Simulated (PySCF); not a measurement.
Input

```
{"job": {"kind": "nmr", "xc": "PBE0", "basis": "pcSseg-1", "pop": false}, "charge": 0, "multiplicity": 1}
C     -2.784763    -0.026578     0.466603
C     -1.845874     0.799015     0.050334
N     -0.621011     0.346376    -0.507858
C      0.487608     0.133284     0.247948
O      0.512239     0.300163     1.449069
C      1.661411    -0.323654    -0.540408
C      2.808617    -0.568601     0.080802
Cl     4.221995    -1.097110    -0.711859
H     -2.666610    -1.094843     0.398846
H     -3.700003     0.338318     0.896409
H     -1.944557     1.875713     0.133295
H     -0.584304     0.205906    -1.505758
H      1.552577    -0.447444    -1.607354
H      2.902675    -0.440546     1.149929
```

Command:

```sh
OMP_NUM_THREADS=1 python ens_run.py task.json out
```

Geometry: GFN2-xTB.

The calculation used PySCF, PBE0/pcSseg-1, SCF density, gas phase, non-relativistic.

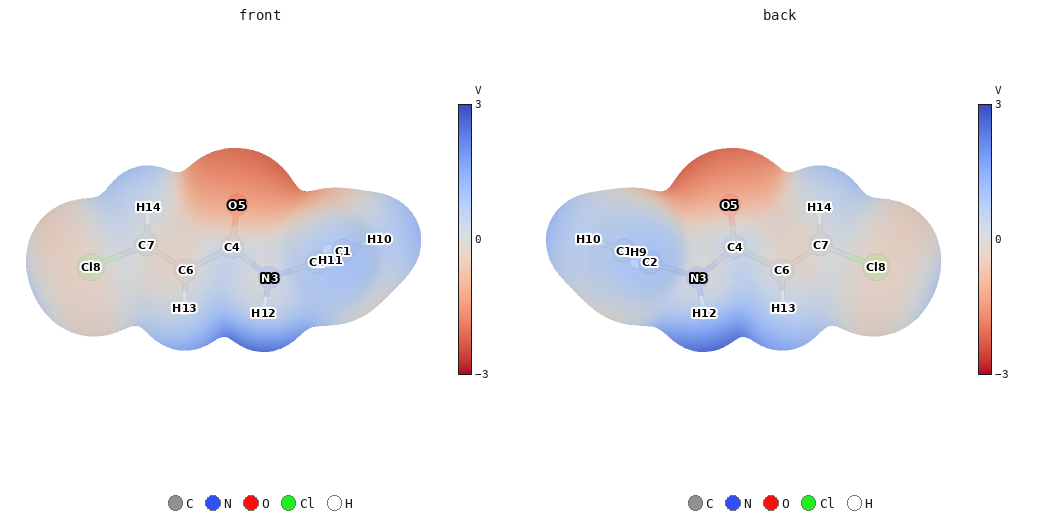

C5H6ClNO (SMILES C=CNC(=O)/C=C/Cl). The molecular electrostatic potential painted on the density surface at 0.002 e/bohr³, seen from the front and from behind; the colour scale runs from red (negative) to blue (positive).

Where is the surface potential most negative and most positive?

Answer. The most negative region (about −2.0 V) lies over O5, the most positive (about +2.4 V) over H12. Cl8 shows a σ-hole: about +0.6 V at the tip opposite its bond, against about −0.3 V on its flanks. O5 is a likely acceptor of a hydrogen bond.

The PBE0/pcSseg-1 NMR shielding run behind this (14 atoms in its input) took 37 s on one thread of Intel Xeon Platinum 8488C, with a peak memory of 0.89 GiB. The host was shared with other jobs, which can slow a run.
